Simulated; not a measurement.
# Does disorder add resistance in series? Pt(111) layers with 25 % Al

Two lengths of the disordered region are known. What area resistance does the third give?

How it was computed: unnamed code, plane waves with PAW datasets at their recommended cutoffs (420 eV for most), Fermi-Dirac smearing; ballistic transmission by layer matching. The area resistance is RA = A (h/2e²)(1/T − 1/N), with T the zone-mean transmission per spin and N the lead's channels, both averaged over a few energies near the Fermi level; for magnets each spin is taken apart, with h/e², and the two conduct in parallel. Lateral cell 2x2, PBE, a fresh random draw for each length.

Results; the value marked ? is to be predicted:

```
length (Å)  channels N  RA (fΩ m²)
      9.06       6.747        1.10
      18.1       6.727        2.06
      27.2       6.747           ?
```

**Fit on the rows shown.**

Ohm's law makes RA linear in the length: the slope is (2.06 − 1.10)/(18.1 − 9.06) = 0.105 fΩ m² per Å, or 105 µΩ cm. Then 2.06 + 0.105 × 9.06. Predicted: 3.01 fΩ m².

**The withheld run.**

2.81 fΩ m², so the prediction is 7.2 % too high. The three lengths together give 94 µΩ cm. The two increments are 0.95 and 0.75 fΩ m², roughly as Ohm's law has it, though with one draw for each length that is a weak test.

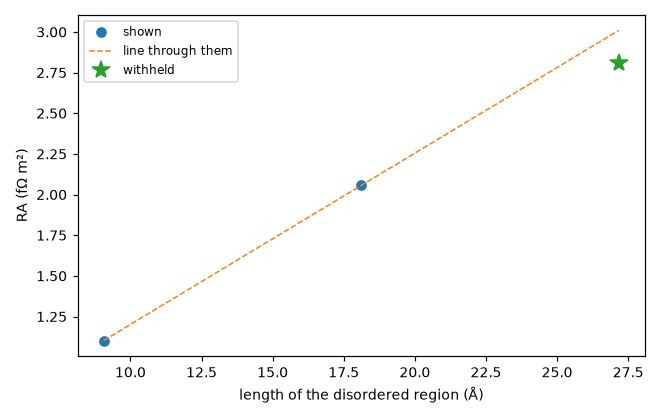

Area resistance against length.

Caveats: The scatterers repeat sideways with the small cell. The slope is a raw one; a model of isotropic scattering puts it 1.00 times the bulk value over these lengths. Atoms sit unrelaxed on the host's lattice, and the pair may not mix at random in practice. Spin-orbit coupling is left out, which matters for Pt.

Measured cost of this study's runs, whether or not they are used above (SCF and transmission, PBE, k-mesh 5×5×1, cutoff 420 eV), all on 4 threads of Arm Neoverse V2, shared host:

| formula | atoms | wall time |
| --- | --- | --- |
| AlPt9 | 40 | 5 min |
| AlPt6 | 56 | 14 min |
| AlPt5 | 72 | 23 min |

[Logs are printed without paths, hosts, clocks, repeated set-up lines and the standing remarks that a program may print on its own settings, such as how far it seeks lower states.]
